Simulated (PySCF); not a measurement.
# C₂H₈ClPSi₂: NMR shifts at several levels of theory

Aim: compute the NMR shifts of C₂H₈ClPSi₂ (`Cl[Si@@H]1CC[SiH2]P1`) at several levels, and see how far they spread and what each costs.

Computed with PySCF 2.14.0, with density-fitted response routines of our own, on a single molecule in the gas phase. Atoms count from 0, in the outputs and in this text.

## Step 1: Starting geometry

14 atoms, charge 0, multiplicity 1; geometry from: GFN2-xTB.

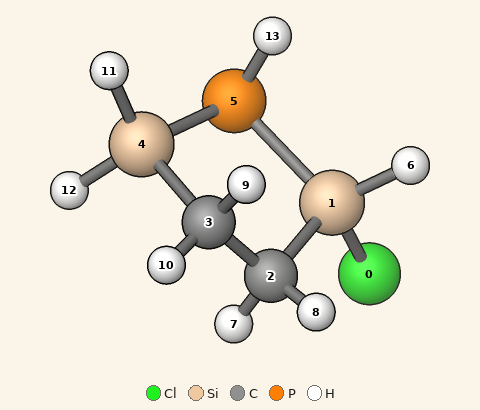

As it starts; chlorine green, silicon light orange, carbon grey, phosphorus orange, hydrogen white, atoms numbered.

## Step 2: Geometry optimisation at PBE0-D3(BJ)/def2-SVP

The job: settings as JSON, then the geometry in Å.

```
{"job": {"xc": "PBE0", "basis": "def2-SVP", "d3": "d3bj", "grid": 1, "kind": "geom"}, "charge": 0, "multiplicity": 1}
Cl     0.613412    -3.083075    -1.333471
Si     0.390924    -1.632793     0.051296
C     -1.129048    -0.551304    -0.391494
C     -0.991816     0.849145     0.201554
Si     0.751602     1.564296    -0.149272
P      2.127824    -0.205253     0.008542
H      0.220004    -2.281910     1.354413
H     -1.198535    -0.475007    -1.479350
H     -2.055517    -1.018312    -0.054091
H     -1.148620     0.797598     1.281427
H     -1.768621     1.503860    -0.194623
H      1.099453     2.606327     0.817687
H      0.839104     2.078808    -1.518660
H      2.249156    -0.152853     1.383879
```

The program printed:

```text
step   0  E = -1460.54833084  max force = 0.024631
step   1  E = -1460.55263289  max force = 0.009960
step   2  E = -1460.55328427  max force = 0.004519
step   3  E = -1460.55341671  max force = 0.000971
step   4  E = -1460.55343274  max force = 0.000481
step   5  E = -1460.55345347  max force = 0.001779
step   6  E = -1460.55346295  max force = 0.002156
step   7  E = -1460.55347571  max force = 0.001574
step   8  E = -1460.55348715  max force = 0.000471
step   9  E = -1460.55349189  max force = 0.000587
step  10  E = -1460.55349169  max force = 0.001036
step  11  E = -1460.55349595  max force = 0.000701
step  12  E = -1460.55350096  max force = 0.000154
optimisation converged
```

It took 2.9 min on 1 thread, shared host.

Along the way:

| step | energy from step 0 (eV) | largest force component (eV/Å) |
| --- | --- | --- |
| 0 | 0.0000 | 1.2666 |
| 1 | -0.1171 | 0.5122 |
| 2 | -0.1348 | 0.2324 |
| 3 | -0.1384 | 0.0499 |
| 4 | -0.1388 | 0.0247 |
| 5 | -0.1394 | 0.0915 |
| 6 | -0.1397 | 0.1109 |
| 7 | -0.1400 | 0.0809 |
| 8 | -0.1403 | 0.0242 |
| 9 | -0.1404 | 0.0302 |
| 10 | -0.1404 | 0.0533 |
| 11 | -0.1405 | 0.0360 |
| 12 | -0.1407 | 0.0079 |

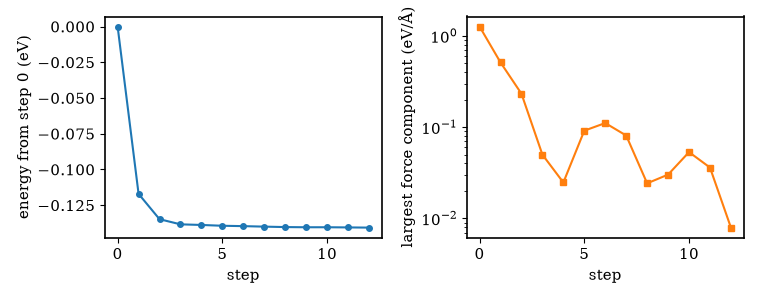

Energy and force, step by step.

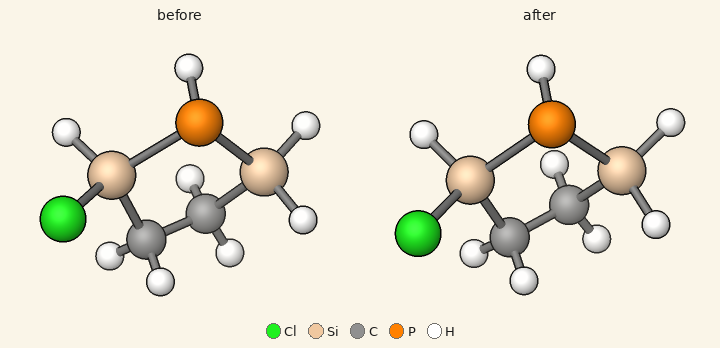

The geometry before (left) and after (right).

Close pairs (by a distance rule), those that changed most:

| bond | before (Å) | after (Å) | change (Å) |
| --- | --- | --- | --- |
| Cl0–Si1 | 2.018 | 2.074 | +0.056 |
| P5–H13 | 1.382 | 1.431 | +0.049 |
| Si4–P5 | 2.247 | 2.278 | +0.031 |
| Si4–H11 | 1.464 | 1.494 | +0.030 |
| Si4–H12 | 1.465 | 1.495 | +0.030 |
| Si1–C2 | 1.917 | 1.890 | -0.027 |
| Si1–H6 | 1.466 | 1.492 | +0.026 |
| Si1–P5 | 2.249 | 2.270 | +0.022 |

The next job starts from the end point, and lists it.

| at the end point | value |
| --- | --- |
| point group (found at 0.08 Å tolerance) | C1 |
| rotational constants (GHz, main isotopes) | 2.493, 1.025, 0.812 |
| dipole moment (D) | 2.87 |

## Step 3: NMR shieldings: WP04/pcSseg-1

The job: settings as JSON, then the geometry in Å.

```
{"job": {"kind": "nmr", "xc": "WP04", "basis": "pcSseg-1", "pop": false}, "charge": 0, "multiplicity": 1}
Cl    -1.002404    -6.262772    -4.584584
Si    -1.000104    -4.783412    -3.130983
C     -2.433269    -3.593574    -3.451748
C     -2.131986    -2.227503    -2.823285
Si    -0.398617    -1.679184    -3.366873
P      0.900238    -3.545210    -3.227697
H     -1.106416    -5.468066    -1.809978
H     -2.530499    -3.506260    -4.548493
H     -3.379923    -4.028358    -3.089476
H     -2.138757    -2.294038    -1.720975
H     -2.890178    -1.473984    -3.095651
H      0.166556    -0.572340    -2.538324
H     -0.426844    -1.254637    -4.800151
H      0.981067    -3.475494    -1.800527
```

Level: GIAO WP04/pcSseg-1 NMR shielding, non-relativistic, gas phase.

The program printed:

```text
coarse grid: 13632 points
cycle   1  E = -1477.8068900491  dE =  2.860e-01  |g| = 6.841e-01  |ddm| = 3.512e+00
cycle   2  E = -1477.7319607643  dE =  7.493e-02  |g| = 8.420e-01  |ddm| = 1.541e+00
cycle   3  E = -1477.9141157590  dE = -1.822e-01  |g| = 1.063e-01  |ddm| = 9.327e-01
cycle   4  E = -1477.9167033061  dE = -2.588e-03  |g| = 3.414e-02  |ddm| = 1.609e-01
cycle   5  E = -1477.9170010238  dE = -2.977e-04  |g| = 9.945e-03  |ddm| = 5.738e-02
cycle   6  E = -1477.9170284130  dE = -2.739e-05  |g| = 2.670e-03  |ddm| = 1.636e-02
cycle   7  E = -1477.9170306425  dE = -2.229e-06  |g| = 4.506e-04  |ddm| = 4.014e-03
final grid: 112920 points
cycle   8  E = -1477.9559204985  dE = -2.515e-05  |g| = 6.024e-03  |ddm| = 2.205e-02
cycle   9  E = -1477.9559080130  dE =  1.249e-05  |g| = 8.936e-03  |ddm| = 1.405e-02
cycle  10  E = -1477.9559296379  dE = -2.162e-05  |g| = 6.374e-04  |ddm| = 9.266e-03
cycle  11  E = -1477.9559297358  dE = -9.786e-08  |g| = 1.988e-04  |ddm| = 1.238e-03
cycle  12  E = -1477.9559297478  dE = -1.202e-08  |g| = 4.384e-05  |ddm| = 3.863e-04
cycle  13  E = -1477.9559297483  dE = -4.839e-10  |g| = 8.186e-06  |ddm| = 6.733e-05
converged SCF energy = -1477.9559297483

GIAO shielding tensors (ppm)
atom      isotropic    diamagn.    paramagn.     s11        s22        s33       span
  0 Cl     930.217    1144.772    -214.555    876.801    913.847   1000.004    123.204
  1 Si     291.303     876.651    -585.348    203.087    326.549    344.272    141.185
  2 C      153.936     247.397     -93.462    137.101    155.334    169.373     32.272
  3 C      160.285     262.021    -101.735    148.705    161.551    170.599     21.894
  4 Si     352.804     886.639    -533.835    277.935    371.591    408.887    130.952
  5 P      571.665     973.160    -401.495    513.533    566.576    634.885    121.352
  6 H       26.597      28.192      -1.596     22.747     25.263     31.781      9.034
  7 H       30.926      22.072       8.854     26.630     29.845     36.304      9.674
  8 H       30.013      23.880       6.133     24.914     28.648     36.477     11.563
  9 H       31.276      42.215     -10.939     27.309     28.534     37.987     10.678
 10 H       30.327      34.659      -4.332     25.280     27.704     37.998     12.718
 11 H       27.541      34.743      -7.202     23.826     25.220     33.578      9.752
 12 H       27.964      31.043      -3.079     24.333     25.745     33.815      9.482
 13 H       31.223      36.634      -5.411     26.396     27.356     39.918     13.521
```

It took 29 s on 1 thread, shared host.

The references, computed at this level on geometries of the same kind, shield at (ppm): ¹H TMS 31.56, ¹³C TMS 172.4, ²⁹Si TMS 338.7, ³¹P H3PO4 299.3, ³⁵Cl HCl 901. Their shielding less the atom's gives the shift. The references are single molecules in the gas phase, so shifts against H2O, NH3, PH3, H3PO4 or CFCl3 are not on the usual liquid scales and can be off by tens of ppm.

| atoms | environment | σ (ppm) | δ (ppm) |
| --- | --- | --- | --- |
| C2 | sp3 CH2 bonded to Si | 153.9 | 18.5 |
| C3 | sp3 CH2 bonded to Si | 160.3 | 12.2 |
| H6 | hydrogen on a silicon bonded to C, Cl, P, in a 5-membered ring | 26.60 | 4.97 |
| H11 | hydrogen on a silicon bonded to C, P, in a 5-membered ring | 27.54 | 4.02 |
| H12 | hydrogen on a silicon bonded to C, P, in a 5-membered ring | 27.96 | 3.60 |
| H8 | hydrogen on an sp3 CH2 bonded to Si | 30.01 | 1.55 |
| H10 | hydrogen on an sp3 CH2 bonded to Si | 30.33 | 1.24 |
| H7 | hydrogen on an sp3 CH2 bonded to Si | 30.93 | 0.64 |
| H13 | hydrogen on a phosphorus bonded to 2 Si, in a 5-membered ring | 31.22 | 0.34 |
| H9 | hydrogen on an sp3 CH2 bonded to Si | 31.28 | 0.29 |
| Cl0 | chlorine bonded to Si | 930 | -29 |
| Si1 | silicon bonded to C, Cl, P, H, in a 5-membered ring | 291.3 | 47.4 |
| Si4 | silicon bonded to C, P, 2 H, in a 5-membered ring | 352.8 | -14.1 |
| P5 | phosphorus bonded to 2 Si, H, in a 5-membered ring | 571.7 | -272.4 |

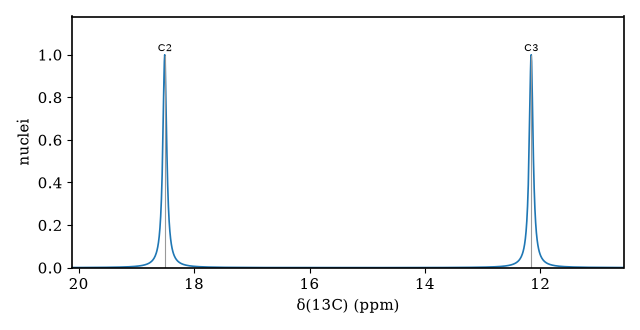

¹³C lines at the computed shifts, without couplings. Lines are broadened to a width of 0.08 ppm (Lorentzian).

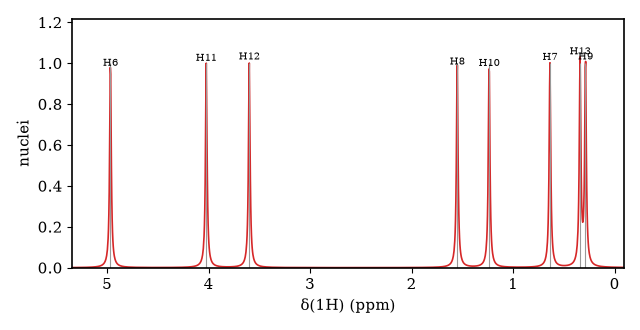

¹H lines at the computed shifts, without couplings. Lines are broadened to a width of 0.02 ppm (Lorentzian).

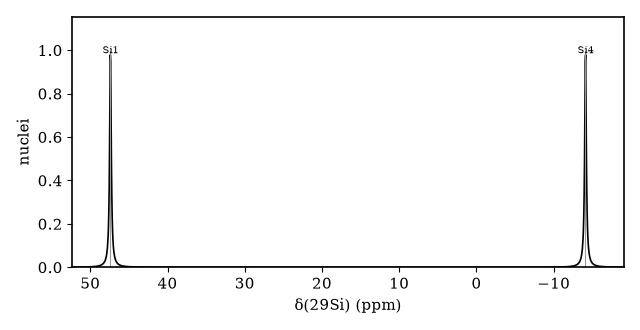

²⁹Si lines at the computed shifts, without couplings. Lines are broadened to a width of 0.25 ppm (Lorentzian).

Ring of atoms Si1, C2, C3, Si4, P5: NICS(0) -4.4, NICS(1) -3.6, NICS(1)zz -0.8 ppm (means of both faces).

## Step 4: NMR shieldings: B97-2/pcSseg-1

The job, as its differences from that of step 3:

```diff
@@ -1,2 +1,2 @@
-{"job": {"kind": "nmr", "xc": "WP04", "basis": "pcSseg-1", "pop": false}, "charge": 0, "multiplicity": 1}
+{"job": {"kind": "nmr", "xc": "B97-2", "basis": "pcSseg-1", "pop": false}, "charge": 0, "multiplicity": 1}
 Cl    -1.002404    -6.262772    -4.584584
```

With the program's defaults for keys left out, this is: GIAO B97-2/pcSseg-1 NMR shielding, non-relativistic, gas phase.

The program printed:

```text
coarse grid: 13632 points
cycle   1  E = -1461.5693575831  dE =  3.472e-01  |g| = 4.022e-01  |ddm| = 3.428e+00
cycle   2  E = -1461.5546958738  dE =  1.466e-02  |g| = 4.774e-01  |ddm| = 9.605e-01
cycle   3  E = -1461.6142402595  dE = -5.954e-02  |g| = 3.717e-02  |ddm| = 5.319e-01
cycle   4  E = -1461.6145319122  dE = -2.917e-04  |g| = 2.221e-02  |ddm| = 8.358e-02
cycle   5  E = -1461.6146692482  dE = -1.373e-04  |g| = 4.025e-03  |ddm| = 3.459e-02
cycle   6  E = -1461.6146733172  dE = -4.069e-06  |g| = 1.580e-03  |ddm| = 7.221e-03
final grid: 112920 points
cycle   7  E = -1461.6323802309  dE = -3.982e-05  |g| = 6.508e-03  |ddm| = 2.279e-02
cycle   8  E = -1461.6323785930  dE =  1.638e-06  |g| = 5.258e-03  |ddm| = 1.147e-02
cycle   9  E = -1461.6323846574  dE = -6.064e-06  |g| = 1.445e-03  |ddm| = 8.140e-03
cycle  10  E = -1461.6323852138  dE = -5.564e-07  |g| = 2.197e-04  |ddm| = 1.874e-03
cycle  11  E = -1461.6323852269  dE = -1.307e-08  |g| = 4.480e-05  |ddm| = 3.187e-04
cycle  12  E = -1461.6323852274  dE = -4.702e-10  |g| = 1.370e-05  |ddm| = 6.405e-05
converged SCF energy = -1461.6323852274

GIAO shielding tensors (ppm)
atom      isotropic    diamagn.    paramagn.     s11        s22        s33       span
  0 Cl     942.769    1142.607    -199.838    903.996    941.889    982.421     78.425
  1 Si     312.794     874.401    -561.607    223.422    344.846    370.115    146.693
  2 C      165.983     246.858     -80.875    149.150    167.435    181.364     32.214
  3 C      173.130     258.909     -85.780    161.248    173.422    184.719     23.472
  4 Si     377.727     882.826    -505.099    299.021    395.210    438.950    139.929
  5 P      625.311     969.881    -344.570    565.069    627.472    683.394    118.325
  6 H       25.805      26.845      -1.039     21.854     24.432     31.130      9.276
  7 H       30.731      24.279       6.452     26.148     29.463     36.581     10.433
  8 H       29.694      24.539       5.155     24.200     28.174     36.709     12.509
  9 H       31.087      38.086      -6.999     26.703     28.208     38.351     11.648
 10 H       30.045      33.727      -3.682     24.485     27.265     38.383     13.898
 11 H       26.783      31.567      -4.784     22.843     24.418     33.088     10.246
 12 H       27.225      30.743      -3.518     23.313     24.940     33.422     10.109
 13 H       30.654      32.777      -2.122     25.497     26.429     40.037     14.540
```

Wall time 29 s (1 thread, shared host).

In short: δ C2 17.7, C3 10.6, Cl0 -5, Si1 44.6, H6 5.57, H11 4.59 ppm.

(Continued in part 2 of 2.)
